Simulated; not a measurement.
# H$_{5}$NOSi···NH$_{3}$···H$_{2}$O: what the fields show

The calculation's input:

```
crystal:
  periodic: [false, false, false]
  atoms:
    - {symbol: Si, position_ang: [-0.343977, 0.403510, -0.838275]}
    - {symbol: N, position_ang: [0.100198, -1.731735, -0.152658]}
    - {symbol: H, position_ang: [0.078762, -0.205521, -2.127959]}
    - {symbol: H, position_ang: [-1.662994, 0.043736, -0.251033]}
    - {symbol: N, position_ang: [-0.584862, 2.051619, -1.406802]}
    - {symbol: H, position_ang: [0.857545, -0.168001, 1.915516]}
    - {symbol: O, position_ang: [0.842738, 0.700083, 0.325091]}
    - {symbol: H, position_ang: [0.107020, -1.779812, 0.867662]}
    - {symbol: O, position_ang: [0.734383, -0.881051, 2.571263]}
    - {symbol: H, position_ang: [-0.585184, -2.384657, -0.513069]}
    - {symbol: H, position_ang: [1.014551, -2.026009, -0.476456]}
    - {symbol: H, position_ang: [-1.291965, 2.640293, -0.994849]}
    - {symbol: H, position_ang: [-0.516558, 2.233228, -2.395028]}
    - {symbol: H, position_ang: [1.094842, 1.623995, 0.231970]}
    - {symbol: H, position_ang: [0.155503, -0.519680, 3.244624]}
basis:
  gaussian: {orbitals: def2-TZVPP}
hamiltonian: {xc: pbe0, dispersion: d4}
output: {orbitals: {seedname: orbitals}}
```

Launched as:

```sh
dft run in.yaml --threads 8 --pin off --events-out ev --progress --plain --max-ram 19148MiB
```

The product side of a reaction path; geometry: PBE0-D4/def2-TZVP.

The calculation used an electronic-structure code, RKS PBE0-D4/def2-TZVPP.

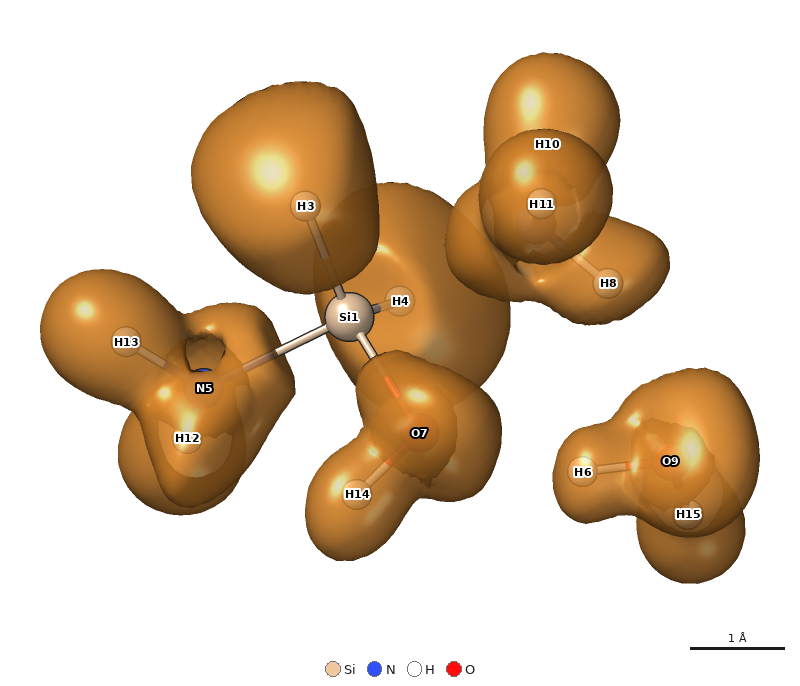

Figure 1. Isosurface of the electron localisation function at 0.75 (orange), seen across its widest extent. Only the valence region is drawn (cores and ρ < 0.01 e/Å³ removed).

What do the ELF domains correspond to?

The ELF exceeds this value in two regions around hydrogen nuclei, two joined regions spread over several atoms (H, N), in which their bonds and any lone pairs are merged and two joined regions spread over several atoms (H, O), in which their bonds and any lone pairs are merged. Profiles from the grid: Si1···N2 (2.29 Å): the ELF peaks at about 0.95 in the valence shell of N, 0.7 Å from its nucleus, and is about 0.65 at the midpoint. Si–O (1.69 Å): the ELF peaks at about 0.90 between the atoms, as expected for a shared but strongly polarised pair.

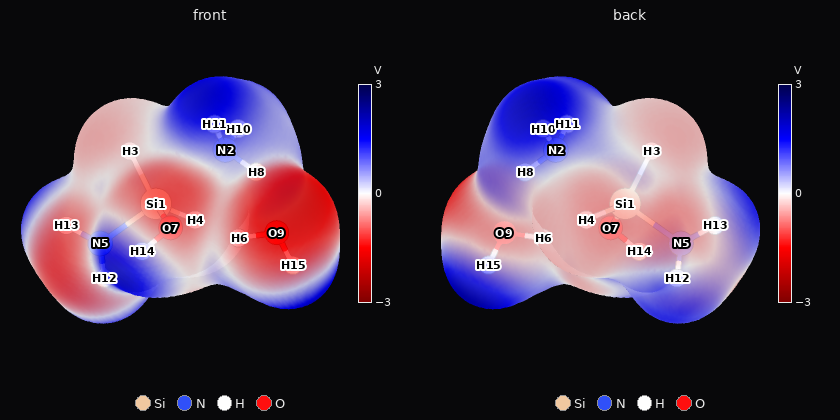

Figure 2. The molecular electrostatic potential painted on the density surface at 0.002 e/bohr³, seen from the front and from behind; the colour scale runs from red (negative) to blue (positive).

Describe the electrostatic potential map.

The most negative region (about −1.7 V) lies over O9, the most positive (about +2.1 V) over H15. O9 is a likely acceptor of a hydrogen bond.

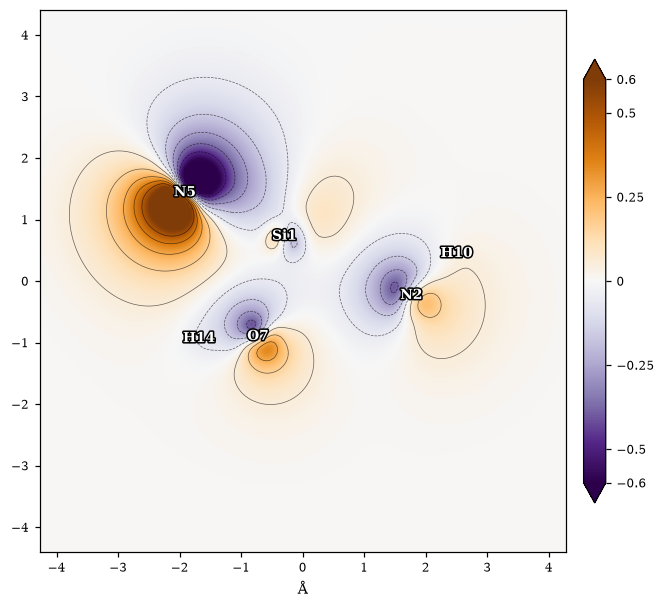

Figure 3. The HOMO on the plane of atoms N5, Si1 and O7 (values in Å⁻³ᐟ²; the overall sign is arbitrary).

Describe this orbital and give its energy.

Its weight (Hirshfeld) is mainly on N5 (about 60 %) and Si1 (about 10 %). Its energy is −6.65 eV.

Time and hardware: the PBE0-D4/def2-TZVPP run behind this (15 atoms in its input) took 4.4 s (wall time) on 8 threads of Intel Xeon at 2.5 GHz. The host was shared, so the time is rough. The program was a development build.
